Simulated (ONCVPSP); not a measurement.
## Pseudopotential generation for Cm

System: curium (Cm, Z = 96), core [Xe] 4f14 5d10, reference valence 5f7 6s2 6p6 6d1.5 7s1.5, valence charge 18.
Method: ONCV potential, BLYP, scalar-relativistic, made with ONCVPSP 4.0.1.

Key numbers:

- outcome: generated, with a ghost state
- cutoffs needed: 69 Ha and 194 Ha (the cutoffs at which the residual kinetic energy of the hardest occupied pseudo-wave falls to 1 and 0.1 mHa per electron)
- ghost test: GHOST(-) flagged for s at -289.0 eV, p at -146.9 eV; GHOST(+) flagged for d at 80.0 eV
- largest excitation error: -9.4 meV (all-electron minus pseudo) for 5f7 6s2 6p6 6d1 7s0, out of 4 test configurations
- range over which the phases arctan(r R′/R) at the test radius agree within 0.05 rad (a looser test near the poles than one of phase shifts): s: up to about 3.1 Ha; p: over the whole range computed; d: up to about 4.9 Ha; f: over the whole range computed
- hardware: 1 CPU thread, shared host
- wall time: 12 s

Notes:

The potential has a bound ghost state, so it can't be used as it stands. The scattering phases part by more than π/2 and stay apart in s from about 4.1 Ha: a level there is either far displaced or one that only the pseudo-atom has. Warnings of the program, in the generation or the tests: wellstate: negative energy specified for n= 7 l= 1.

Input:
```
# ATOM AND REFERENCE CONFIGURATION
# atsym  z   nc   nv     iexc    psfile
  Cm 96.00   13    5  -106131      upf
#
#   n    l    f
    1    0    2.00
    2    0    2.00
    2    1    6.00
    3    0    2.00
    3    1    6.00
    3    2   10.00
    4    0    2.00
    4    1    6.00
    4    2   10.00
    4    3   14.00
    5    0    2.00
    5    1    6.00
    5    2   10.00
    5    3    7.00
    6    0    2.00
    6    1    6.00
    6    2    1.50
    7    0    1.50
#
# PSEUDOPOTENTIAL AND OPTIMIZATION
# lmax
    3
#
#   l,   rc,      ep,       ncon, nbas, qcut
    0    2.20    0.00    3    7    4.60
    1    2.36    0.00    3    6    7.80
    2    2.90    0.00    3    7    3.50
    3    1.05    0.00    4    8   12.00
#
# LOCAL POTENTIAL
# lloc, lpopt,  rc(5),   dvloc0
    4    1    0.85    3.00
#
# VANDERBILT-KLEINMAN-BYLANDER PROJECTORs
# l, nproj, debl
    0    2    2.40
    1    2    0.80
    2    2    2.00
    3    2    4.00
#
# MODEL CORE CHARGE
# icmod, fcfact, rcfact
    0    0.00    0.00
#
# LOG DERIVATIVE ANALYSIS
# epsh1, epsh2, depsh
   -4.00    5.00    0.02
#
# OUTPUT GRID
# rlmax, drl
    6.00    0.01
#
# TEST CONFIGURATIONS
# ncnf
    4
# nvcnf
#   n    l    f
    5
    5    3    7.00
    6    0    2.00
    6    1    6.00
    6    2    1.00
    7    0    2.00
#
    5
    5    3    7.00
    6    0    2.00
    6    1    6.00
    6    2    1.00
    7    0    1.00
#
    5
    5    3    7.00
    6    0    2.00
    6    1    6.00
    6    2    1.00
    7    0    0.00
#
    6
    5    3    7.00
    6    0    2.00
    6    1    6.00
    6    2    1.00
    7    0    1.00
    7    1    1.00
#
```

Command:
```bash
oncvpsp.x < Cm.dat > Cm.out
```

The program's output (extracts):
```
ONCVPSP  (Optimized Norm-Conservinng Vanderbilt PSeudopotential)
scalar-relativistic version 4.0.1

#   n    l    f        energy (Ha)
    1    0    2.00    -4.7405089E+03
    2    0    2.00    -9.0115863E+02
    2    1    6.00    -7.3595531E+02
    3    0    2.00    -2.3071114E+02
    3    1    6.00    -1.8536381E+02
    3    2   10.00    -1.4882743E+02
    4    0    2.00    -6.0326182E+01
    4    1    6.00    -4.5555218E+01
    4    2   10.00    -3.1662656E+01
    4    3   14.00    -1.7261054E+01
    5    0    2.00    -1.3736991E+01
    5    1    6.00    -9.0717697E+00
    5    2   10.00    -4.4237685E+00
    5    3    7.00    -2.2656903E-01
    6    0    2.00    -2.0377364E+00
    6    1    6.00    -9.3217402E-01
    6    2    1.50    -6.2004612E-02
    7    0    1.50    -1.5785145E-01

Reference configufation results
  iterations    38
  all-electron total energy (Ha)   -3.12269500D+04

Begin loop to  construct optimized pseudo wave functions
and semi-local pseudopoentials for all angular momenta

Calculating optimized projector #   1

 for l=   0

    Fraction of norm inside rc  0.962581
    Optimizing pswf for qcut=   4.59 a_B^-1,  ecut=  10.54 Ha
    Residual kinetic energy error=  4.02D-05 Ha

    Energy error per electron        Cutoff
         Ha          eV             Ha
         0.01000     0.27211        3.06
         0.00100     0.02721        7.67
         0.00010     0.00272        9.63
         0.00001     0.00027       29.92

Calculating optimized projector #   2

 for l=   0

    Fraction of norm inside rc  0.073953
    Optimizing pswf for qcut=   4.59 a_B^-1,  ecut=  10.54 Ha
    Residual kinetic energy error=  5.83D-05 Ha

    Energy error per electron        Cutoff
         Ha          eV             Ha
         0.01000     0.27211        2.67
         0.00100     0.02721        7.57
         0.00010     0.00272        9.98
         0.00001     0.00027       24.72

WARNING wellstate: negative energy specified for n= 7 l=  1
WARNING scattering state with energy  0.25000000
WARNING will be used for the first projector

   Wellstate for l =  1  n =  7
     eigenvalue =   0.2500
     asymptotic potential =   0.7500
     half-point radius =  4.3585

Calculating optimized projector #   1

 for l=   1

    Fraction of norm inside rc  0.882484
    Optimizing pswf for qcut=   7.81 a_B^-1,  ecut=  30.46 Ha
    Residual kinetic energy error=  9.86D-09 Ha

    Energy error per electron        Cutoff
         Ha          eV             Ha
         0.01000     0.27211        9.32
         0.00100     0.02721       13.57
         0.00010     0.00272       16.51
         0.00001     0.00027       18.76

Calculating optimized projector #   2

 for l=   1

    Fraction of norm inside rc  0.121743
    Optimizing pswf for qcut=   7.81 a_B^-1,  ecut=  30.46 Ha
    Residual kinetic energy error=  2.78D-09 Ha

    Energy error per electron        Cutoff
         Ha          eV             Ha
         0.01000     0.27211        7.66
         0.00100     0.02721       13.43
         0.00010     0.00272       17.08
         0.00001     0.00027       19.85

   Wellstate for l =  2  n =  8
     eigenvalue =   1.9380
     asymptotic potential =   2.4380
     half-point radius =  4.5331

Calculating optimized projector #   1

 for l=   2

    Fraction of norm inside rc  0.485534
    Optimizing pswf for qcut=   3.50 a_B^-1,  ecut=   6.13 Ha
    Residual kinetic energy error=  1.17D-04 Ha

    Energy error per electron        Cutoff
         Ha          eV             Ha
         0.01000     0.27211        3.66
         0.00100     0.02721        5.02
         0.00010     0.00272        6.55
         0.00001     0.00027       20.84

Calculating optimized projector #   2

 for l=   2

    Fraction of norm inside rc  0.267309
    Optimizing pswf for qcut=   3.50 a_B^-1,  ecut=   6.13 Ha
    Residual kinetic energy error=  1.46D-03 Ha

    Energy error per electron        Cutoff
         Ha          eV             Ha
         0.01000     0.27211        5.22
         0.00100     0.02721        6.70
         0.00010     0.00272       17.47
         0.00001     0.00027       28.61

   Wellstate for l =  3  n =  7
     eigenvalue =   3.7734
     asymptotic potential =   4.2734
     half-point radius =  2.7990

Calculating optimized projector #   1

 for l=   3

    Fraction of norm inside rc  0.443768
    Optimizing pswf for qcut=  11.99 a_B^-1,  ecut=  71.90 Ha
    Residual kinetic energy error=  6.20D-04 Ha

    Energy error per electron        Cutoff
         Ha          eV             Ha
         0.01000     0.27211       56.94
         0.00100     0.02721       69.14
         0.00010     0.00272      194.30
         0.00001     0.00027      249.42

Calculating optimized projector #   2

 for l=   3

    Fraction of norm inside rc  0.065205
    Optimizing pswf for qcut=  11.99 a_B^-1,  ecut=  71.90 Ha
    Residual kinetic energy error=  6.72D-04 Ha

    Energy error per electron        Cutoff
         Ha          eV             Ha
         0.01000     0.27211       55.53
         0.00100     0.02721       69.55
         0.00010     0.00272      109.11
         0.00001     0.00027      253.15

Construct Vanderbilt / Kleinmman-Bylander projectors

B matrix Hermiticity error, ll=   0
   1   2    2.0703E-04

  Orthonormal projector coefficients  1.8907E+01  1.4234E+00

B matrix Hermiticity error, ll=   1
   1   2    1.3865E-04

  Orthonormal projector coefficients  1.3234E+01  9.4187E-01

B matrix Hermiticity error, ll=   2
   1   2   -1.1625E-04

  Orthonormal projector coefficients  1.1462E+01  1.3076E+00

B matrix Hermiticity error, ll=   3
   1   2   -8.6387E-04

  Orthonormal projector coefficients -5.4285E+00  1.0264E+00

Pseudoatom total energy  -95.907457

Diagnostic tests using Vanderbilt-Kleinman-Bylander pseudopotentials
  1 or more projectors used as specified by nproj input data

   l    rcore       rmatch      e in        delta e   norm test  slope test

   0   2.2076235   2.2746517  -2.0377364   0.0000211   1.0002241   1.0002217
   0   2.2076235   2.2746517  -0.1578515   0.0000053   1.0000527   1.0000087

   1   2.3719241   2.4439408  -0.9321740  -0.0000013   1.0001128   1.0001159
   1   2.3719241   2.4439408   0.2500000   0.0000105   1.0002233   1.0002233

   2   2.9069136   2.9951738  -0.0620046  -0.0000134   0.9999923   0.9997654
   2   2.9069136   2.9951738   1.9379954  -0.0000056   1.0001766   1.0001766

   3   1.0514180   1.0833413  -0.2265690   0.0000689   1.0002296   0.9999948
   3   1.0514180   1.0833413   3.7734310  -0.0000444   1.0008033   1.0008033

 Testing for bound ghosts
   n   l    E NL Schr. Eq   E Basis Diag.   E Cutoff

       0                      -10.619365     39.18  WARNING - GHOST(-)
   1   0       -2.037715       -2.037650     39.18
   2   0       -0.157846       -0.135405     39.18

       1                       -5.399969     27.71  WARNING - GHOST(-)
   2   1       -0.932175       -0.932133     27.71

   3   2       -0.062018       -0.059277     30.48

   4   3       -0.226500       -0.204494    350.77

 Testing for highly-localized positive-energy ghosts
       l    <radius>/rc     E Basis Diag.   E Cutoff

       2        0.213136        2.939021     30.48  WARNING - GHOST(+)

Test configuration 0

   n   l     f        eae           eps        diff
   1   0  2.0000-4740.50894335
   2   0  2.0000 -901.15863002
   2   1  6.0000 -735.95530779
   3   0  2.0000 -230.71114352
   3   1  6.0000 -185.36380975
   3   2 10.0000 -148.82742752
   4   0  2.0000  -60.32618201
   4   1  6.0000  -45.55521813
   4   2 10.0000  -31.66265611
   4   3 14.0000  -17.26105415
   5   0  2.0000  -13.73699070
   5   1  6.0000   -9.07176970
   5   2 10.0000   -4.42376848
   5   3  7.0000   -0.22656903   -0.22650009    6.89D-05
   6   0  2.0000   -2.03773642   -2.03771536    2.11D-05
   6   1  6.0000   -0.93217402   -0.93217535   -1.34D-06
   6   2  1.5000   -0.06200461   -0.06201802   -1.34D-05
   7   0  1.5000   -0.15785145   -0.15784616    5.29D-06

    Total energies and differences
      AE_ref= -3.12269500D+04  AE_tst= -3.12269500D+04  dif=  0.00D+00
      PS_ref= -9.59074570D+01  PS_tst= -9.59074570D+01  dif=  5.97D-13
      PSP excitation error= -5.97D-13

Test configuration 1

   n   l     f        eae           eps        diff
   1   0  2.0000-4740.52163425
   2   0  2.0000 -901.17210723
   2   1  6.0000 -735.96879126
   3   0  2.0000 -230.72433532
   3   1  6.0000 -185.37699636
   3   2 10.0000 -148.84069360
   4   0  2.0000  -60.33934675
   4   1  6.0000  -45.56839840
   4   2 10.0000  -31.67585940
   4   3 14.0000  -17.27422472
   5   0  2.0000  -13.75031115
   5   1  6.0000   -9.08520032
   5   2 10.0000   -4.43750019
   5   3  7.0000   -0.24042777   -0.23942182    1.01D-03
   6   0  2.0000   -2.05237203   -2.05119423    1.18D-03
   6   1  6.0000   -0.94557527   -0.94558669   -1.14D-05
   6   2  1.0000   -0.06877287   -0.06890112   -1.28D-04
   7   0  2.0000   -0.16210341   -0.16204487    5.85D-05

    Total energies and differences
      AE_ref= -3.12269500D+04  AE_tst= -3.12269972D+04  dif= -4.73D-02
      PS_ref= -9.59074570D+01  PS_tst= -9.59547211D+01  dif= -4.73D-02
      PSP excitation error=  1.03D-05

Test configuration 2

   n   l     f        eae           eps        diff
   1   0  2.0000-4740.76021983
   2   0  2.0000 -901.40968126
   2   1  6.0000 -736.20637294
   3   0  2.0000 -230.96154223
   3   1  6.0000 -185.61420331
   3   2 10.0000 -149.07787592
   4   0  2.0000  -60.57664940
   4   1  6.0000  -45.80570352
   4   2 10.0000  -31.91314629
   4   3 14.0000  -17.51147356
   5   0  2.0000  -13.98756604
   5   1  6.0000   -9.32250275
   5   2 10.0000   -4.67483947
   5   3  7.0000   -0.47746434   -0.47720418    2.60D-04
   6   0  2.0000   -2.29011678   -2.28946031    6.56D-04
   6   1  6.0000   -1.18267074   -1.18257903    9.17D-05
   6   2  1.0000   -0.28521670   -0.28522484   -8.14D-06
   7   0  1.0000   -0.36379628   -0.36375306    4.32D-05

    Total energies and differences
      AE_ref= -3.12269500D+04  AE_tst= -3.12267369D+04  dif=  2.13D-01
      PS_ref= -9.59074570D+01  PS_tst= -9.56942748D+01  dif=  2.13D-01
      PSP excitation error= -9.84D-05

Test configuration 3

   n   l     f        eae           eps        diff
   1   0  2.0000-4741.03812045
   2   0  2.0000 -901.68612396
   2   1  6.0000 -736.48282881
   3   0  2.0000 -231.23724249
   3   1  6.0000 -185.88989941
   3   2 10.0000 -149.35356201
   4   0  2.0000  -60.85244569
   4   1  6.0000  -46.08149922
   4   2 10.0000  -32.18891425
   4   3 14.0000  -17.78716873
   5   0  2.0000  -14.26319366
   5   1  6.0000   -9.59819387
   5   2 10.0000   -4.95059639
   5   3  7.0000   -0.75225025   -0.75303458   -7.84D-04
   6   0  2.0000   -2.56606653   -2.56608515   -1.86D-05
   6   1  6.0000   -1.45636762   -1.45614077    2.27D-04
   6   2  1.0000   -0.53382477   -0.53359202    2.33D-04

    Total energies and differences
      AE_ref= -3.12269500D+04  AE_tst= -3.12262621D+04  dif=  6.88D-01
      PS_ref= -9.59074570D+01  PS_tst= -9.52192738D+01  dif=  6.88D-01
      PSP excitation error= -3.44D-04

Test configuration 4

   n   l     f        eae           eps        diff
   1   0  2.0000-4740.57972359
   2   0  2.0000 -901.22963851
   2   1  6.0000 -736.02630541
   3   0  2.0000 -230.78170094
   3   1  6.0000 -185.43435988
   3   2 10.0000 -148.89804563
   4   0  2.0000  -60.39682388
   4   1  6.0000  -45.62587855
   4   2 10.0000  -31.73332988
   4   3 14.0000  -17.33167079
   5   0  2.0000  -13.80781041
   5   1  6.0000   -9.14273125
   5   2 10.0000   -4.49506208
   5   3  7.0000   -0.29782908   -0.29750970    3.19D-04
   6   0  2.0000   -2.11042919   -2.10968712    7.42D-04
   6   1  6.0000   -1.00301513   -1.00286769    1.47D-04
   6   2  1.0000   -0.11334374   -0.11333463    9.11D-06
   7   0  1.0000   -0.19903359   -0.19899568    3.79D-05
   7   1  1.0000   -0.06114448   -0.06115162   -7.14D-06

    Total energies and differences
      AE_ref= -3.12269500D+04  AE_tst= -3.12268660D+04  dif=  8.40D-02
      PS_ref= -9.59074570D+01  PS_tst= -9.58234603D+01  dif=  8.40D-02
      PSP excitation error= -5.96D-06
```

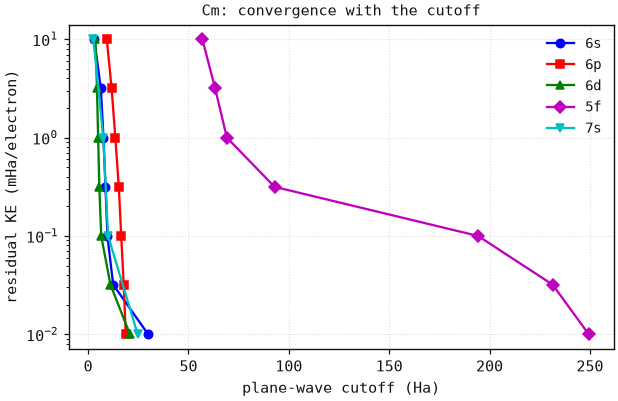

Fig. 1: Residual kinetic energy of the pseudo-waves (the first of each channel, and further valence shells) beyond the plane-wave cutoff, as the generator prints it.

- Cutoffs for 1 mHa per electron: 5f: 69 Ha; 6p: 14 Ha; 6s: 7.7 Ha; 7s: 7.6 Ha; 6d: 5.0 Ha.
- Hardest wave at 1 mHa per electron: 5f, with rc = 1.05 bohr and qcut = 12 1/bohr. The optimisation minimises, but can't always remove, the kinetic energy above qcut²/2 = 72.0 Ha, and a larger rc would as a rule soften the wave at some cost in transferability.
- Cutoffs for the occupied states: 69 Ha for 1 mHa and 194 Ha for 0.1 mHa per electron. The first is set by 5f. The potential isn't sound: its ghost test gives GHOST(-) flagged for s at -289.0 eV, p at -146.9 eV; GHOST(+) flagged for d at 80.0 eV.

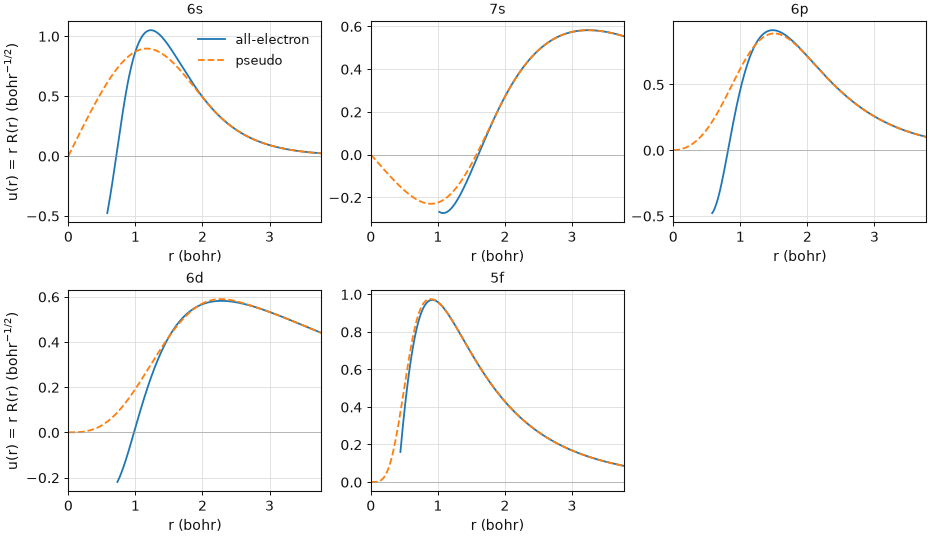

Fig. 2: Pseudo-waves (dashed) against the all-electron radial functions (solid). The innermost oscillations of some all-electron curves aren't drawn. Reference configuration 5f7 6s2 6p6 6d1.5 7s1.5.

- Matching radii: 6s at 2.20 bohr; 7s at 2.20 bohr; 6p at 2.36 bohr; 6d at 2.90 bohr; 5f at 1.05 bohr. The curves merge smoothly, so the plot gives these only roughly.
- Nodes of the pseudo-waves: 6s has no node; 7s has a node at about 1.6 bohr; 6p has no node; 6d has no node; 5f has no node. A node in 7s is expected, since a lower shell of the same l is also in the valence and the two must stay orthogonal.
- Cutoffs needed: 69 Ha (loose) and 194 Ha (tight), as the cutoffs at which the residual kinetic energy of the hardest occupied pseudo-wave falls to 1 and 0.1 mHa per electron.

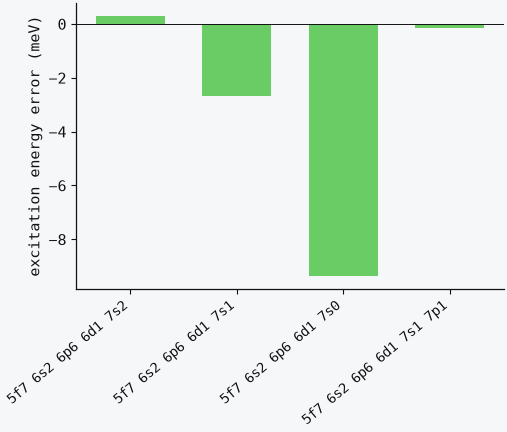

Fig. 3: Errors, all-electron minus pseudo, of the energies of valence configurations relative to the unpolarised reference 5f7 6s2 6p6 6d1.5 7s1.5.

- Worst configuration: 5f7 6s2 6p6 6d1 7s0 (charge +2): the error is -9.4 meV on an all-electron energy of +18.72 eV relative to the reference, or 0.05 %.
- Errors in meV: 5f7 6s2 6p6 6d1 7s2: +0.3; 5f7 6s2 6p6 6d1 7s1: -2.7; 5f7 6s2 6p6 6d1 7s0: -9.4; 5f7 6s2 6p6 6d1 7s1 7p1: -0.2.
- Configurations within 10 meV and within 50 meV: 4 and 4 of 4.
